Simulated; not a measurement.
```yaml
atoms:
  - { symbol: In, position_ang: [-0.6538, 0.8286, -0.5776] }
  - { symbol: C, position_ang: [1.7817, -0.1558, 1.3528] }
  - { symbol: C, position_ang: [0.2105, -0.3601, -2.1591] }
  - { symbol: C, position_ang: [-2.1289, -0.0176, 0.7538] }
  - { symbol: H, position_ang: [1.6922, 0.9193, 1.1811] }
  - { symbol: H, position_ang: [-0.2233, 2.5048, -0.4230] }
  - { symbol: H, position_ang: [2.0959, -0.6559, 0.4370] }
  - { symbol: H, position_ang: [0.8312, -0.5678, 1.6959] }
  - { symbol: H, position_ang: [2.5315, -0.3163, 2.1271] }
  - { symbol: H, position_ang: [0.2245, -1.4177, -1.8910] }
  - { symbol: H, position_ang: [-0.3862, -0.2509, -3.0687] }
  - { symbol: H, position_ang: [1.2263, -0.0325, -2.3848] }
  - { symbol: H, position_ang: [-3.1308, 0.2570, 0.4134] }
  - { symbol: H, position_ang: [-2.0055, 0.3713, 1.7660] }
  - { symbol: H, position_ang: [-2.0651, -1.1064, 0.7773] }
```

The product side of a reaction path; geometry: PBE0-D4/def2-TZVP; core potentials replace the inner electrons of In.

The calculation used RKS PBE0-D4/def2-TZVPP.

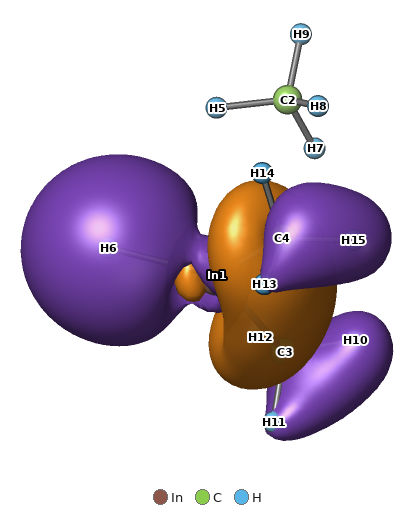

C2H7In···CH4. The HOMO−1 at ±0.08 Å⁻³ᐟ² (orange and purple are the two phases), seen at an oblique angle.

> Describe this orbital and give its energy.

By Hirshfeld shares it lies mainly on H6 (about 35 %), In1 (about 30 %), C3 (about 10 %) and C4 (about 10 %). Its energy is −7.39 eV.

Time and hardware: a run of the PBE0-D4/def2-TZVPP calculation behind this (15 atoms in its input) needed 2.1 s of wall time on 8 threads of Arm Neoverse V2. Launch command: `dft run in.yaml --threads 8 --pin off --events-out ev --progress --plain --max-ram 19148MiB`. The host was shared, and the program was a development build.
